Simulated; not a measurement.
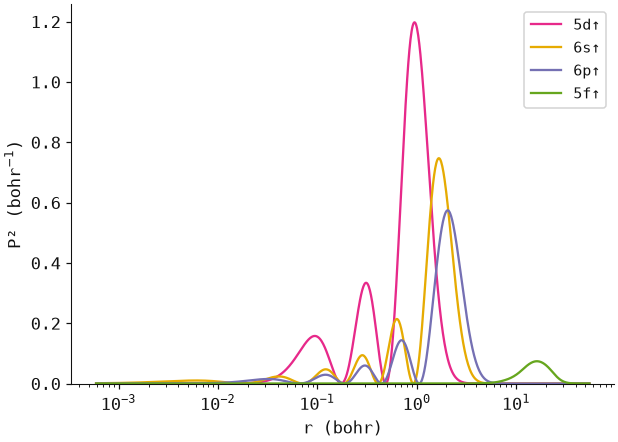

The neutral astatine atom in the configuration [Xe] 4f14 5d9 5f1 6s2 6p5 (high spin). The calculation used the in-house radial solver at this level: scalar-relativistic Kohn-Sham, SCAN, spin-polarised, spherical densities, finite nucleus.

The plot shows the radial probability densities P² of 6s up, 6p up, 5f up and 5d up.

> Read the plot.

5d up: outer maximum at 0.954 bohr, ⟨r⟩ = 1.10 bohr, 2 nodes, eigenvalue −53.1 eV; 6s up: outer maximum at 1.68 bohr, ⟨r⟩ = 1.89 bohr, 5 nodes, eigenvalue −29.4 eV; 6p up: outer maximum at 2.05 bohr, ⟨r⟩ = 2.36 bohr, 4 nodes, eigenvalue −14.9 eV; 5f up: outer maximum at 16.2 bohr, ⟨r⟩ = 17.8 bohr, 1 node, eigenvalue −0.423 eV.

Time and hardware: the run behind this needed 0.56 s (wall time) on one thread (processor not recorded).
